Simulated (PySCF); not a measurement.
# CBrF (SMILES F[C]Br) at NEVPT2(4,4)/STO-3G

What is the energy change on altering one bond length of CBrF at NEVPT2(4,4)/STO-3G? 

The results are computed with PySCF 2.14.0.

10 further runs of the same task are left out: 1 that didn't finish, 9 set aside as unsound or not needed.

### Step 1. The structure to begin with

CBrF has 3 atoms, charge 0, and is taken as a triplet. As SMILES, `F[C]Br`. Geometry: relaxed at GFN2-xTB.

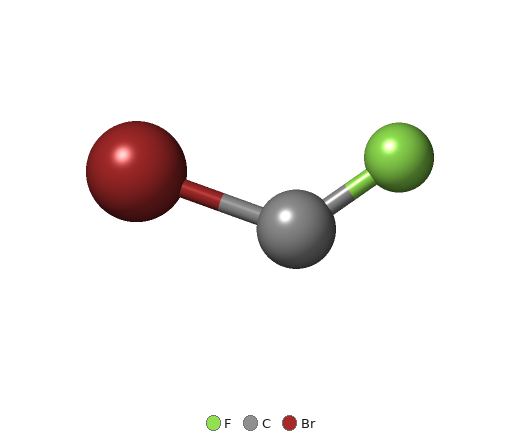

The structure, seen from a chosen angle (fluorine green, carbon grey, bromine red).

### Step 2. A single-point energy at NEVPT2(4,4)/STO-3G

The input, calc.py:

```python
# F[C]Br
import numpy
from pyscf import gto, scf, mp, mcscf, mrpt

system = gto.Mole()
system.atom = [
    ('F', (0.230030, 1.270470, 0.267290)),
    ('C', (-0.411350, 0.216990, -0.201130)),
    ('Br', (0.181320, -1.487460, -0.066150)),
]
system.spin = 2
system.basis = 'sto-3g'
system.verbose = 3
system.max_memory = 1860
system.build()

hf = system.ROHF()
hf.conv_tol = 1e-10
hf.kernel()
if not hf.converged:
    hf = hf.newton().run(hf.mo_coeff, hf.mo_occ)

pt = mp.MP2(scf.addons.convert_to_uhf(hf)).run()
noons, natorbs = mcscf.addons.make_natural_orbitals(pt)
print('natural occupations', numpy.round(noons[:40], 4))
cas = mcscf.CASSCF(hf, 4, 4)
cas.fix_spin_(ss=2.0)
cas.natorb = True
cas.kernel(natorbs)
e_pt2 = mrpt.NEVPT(cas).kernel()
e_tot = cas.e_tot + e_pt2
print('E(%s) = %.9f' % ('NEVPT2', e_tot))
```

Run with:

```console
$ OMP_NUM_THREADS=1 python calc.py
```

What it wrote:

```text
converged SCF energy = -2680.00298816162
E(UMP2) = -2680.05554810216  E_corr = -0.0525599405388217
E(SCS-UMP2) = -2680.0560522765  E_corr = -0.0530641148736793
natural occupations [2.     2.     2.     2.     2.     2.     2.     2.     2.     2.
 2.     2.     2.     2.     2.     2.     1.9994 1.9993 1.9981 1.9977
 1.9952 1.994  1.9887 1.9826 1.0059 1.0042 0.02   0.0149]
CASSCF energy = -2680.02366282255
CASCI E = -2680.02366282255  E(CI) = -5.33851995357645  S^2 = 2.0000000
Sr    (-1)',   E = -0.00025533283400
Si    (+1)',   E = -0.01073850799223
Sijrs (0)  ,   E = -0.00748418782399
Sijr  (+1) ,   E = -0.00705051120340
Srsi  (-1) ,   E = -0.00049775608662
Srs   (-2) ,   E = -0.00023053075017
Sij   (+2) ,   E = -0.00285836840375
Sir   (0)' ,   E = -0.00788127918793
Nevpt2 Energy = -0.036996474282083
E(NEVPT2) = -2680.060659297
```

Run time: 1.3 s. Hardware: 1 thread of Arm Neoverse V1, shared host; peak memory 0.12 GiB.

### Step 3. The distorted shape, same level

The input, run.py:

```python
import numpy
from pyscf import gto, scf, mp, mcscf, mrpt

mol = gto.Mole()
mol.atom = '''
F     -1.581302     8.198609     0.045964
C     -2.793335     6.207820    -0.839222
Br     0.342645    -2.810892    -0.125005
'''
mol.verbose = 3
mol.unit = 'bohr'
mol.basis = 'sto-3g'
mol.max_memory = 1860
mol.spin = 2
mol.build()

hf = scf.ROHF(mol)
hf.conv_tol = 1e-10
hf.kernel()
if not hf.converged:
    hf = hf.newton().run(hf.mo_coeff, hf.mo_occ)

pt = mp.MP2(scf.addons.convert_to_uhf(hf)).run()
noons, natorbs = mcscf.addons.make_natural_orbitals(pt)
print('natural occupations', numpy.round(noons[:40], 4))
cas = mcscf.CASSCF(hf, 4, 4)
cas.fix_spin_(ss=2.0)
cas.natorb = True
cas.kernel(natorbs)
e_pt2 = mrpt.NEVPT(cas).kernel()
etot = cas.e_tot + e_pt2
print(f'total energy: {etot:.8f} hartree')
```

Run with:

```console
$ OMP_NUM_THREADS=1 python run.py
```

What it wrote:

```text
SCF not converged.
SCF energy = -2679.93987560674
converged SCF energy = -2679.93988199594
E(UMP2) = -2679.99723788441  E_corr = -0.0573558884705776
E(SCS-UMP2) = -2679.99775085548  E_corr = -0.0578688595422607
natural occupations [2.     2.     2.     2.     2.     2.     2.     2.     2.     2.
 2.     2.     2.     2.     2.     2.     2.     2.     2.     1.9995
 1.9942 1.9899 1.983  1.978  1.0055 1.     0.0268 0.023 ]
CASSCF energy = -2679.95628311123
CASCI E = -2679.95628311123  E(CI) = -3.84269656049401  S^2 = 2.0000000
Sr    (-1)',   E = -0.00089565427549
Si    (+1)',   E = -0.00013600466158
Sijrs (0)  ,   E = -0.01191544565340
Sijr  (+1) ,   E = -0.02086710852398
Srsi  (-1) ,   E = -0.00057367193709
Srs   (-2) ,   E = -0.00133102924532
Sij   (+2) ,   E = -0.00616325781644
Sir   (0)' ,   E = -0.00239394560569
Nevpt2 Energy = -0.044276117718997
total energy: -2680.00055923 hartree
```

Wall time 2.1 s (1 thread of Arm Neoverse V1, shared host); peak memory 0.12 GiB.

### Step 4. Results

At NEVPT2(4,4)/STO-3G:

| quantity | value |
| --- | --- |
| first shape: total energy | -2680.06066 Eh |
| first shape: dipole moment (Hartree–Fock density) | 0.46 D |
| distorted shape: total energy | -2680.00056 Eh |
| distorted shape: dipole moment (Hartree–Fock density) | 0.50 D |
| energy change with the C2–Br3 bond stretched from 1.810 to 5.067 Å | 1.635 eV |

What this shows: With the C2–Br3 bond stretched from 1.810 to 5.067 Å the energy rises by 1.64 eV (158 kJ/mol). The first shape isn't relaxed at this level, so the change isn't measured from a minimum. The minimal basis adds a large error of its own. Mulliken charges (first shape) of the mean-field density run from -0.11 on F1 to +0.07 on C2.
